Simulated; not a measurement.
# RhCl₃ and IrCl₃ side by side

RhCl₃ and IrCl₃ in single layers of one structure, both computed with PBE. They differ in one element alone, Rh and Ir, which stand in one column of the periodic table. Each panel has its zero at its own valence-band top.

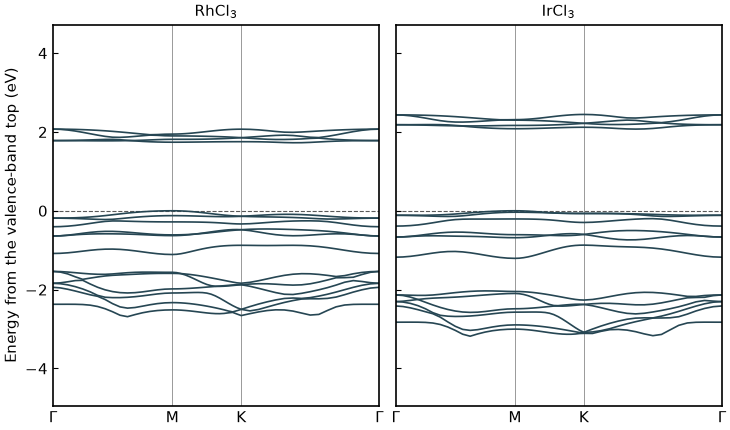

| compound | a (Å) | gap on the path (eV) | kind | valence top | conduction bottom |
| --- | --- | --- | --- | --- | --- |
| RhCl₃ | 5.99 | 1.73 | indirect | M | between K and Γ (about 37 % of the way from K) |
| IrCl₃ | 6.06 | 2.07 | nearly direct | M | between K and Γ (about 37 % of the way from K) |

From RhCl₃ to IrCl₃ the gap rises, from 1.73 to 2.07 eV. RhCl₃ is indirect and IrCl₃ is nearly direct. Spin–orbit coupling is left out, which matters most for the heaviest of them.

What the underlying runs cost (SCF, bands and DOS, PBE-D3(BJ), 8 atoms, k-mesh 12×12×1, cutoff 420 eV), on shared hosts:

| formula | hardware | wall time |
| --- | --- | --- |
| RhCl3 | 2 threads of Intel Xeon Platinum 8488C (Sapphire Rapids) | 41 s |
| IrCl3 | 2 threads of Arm Neoverse V1 | 66 s |
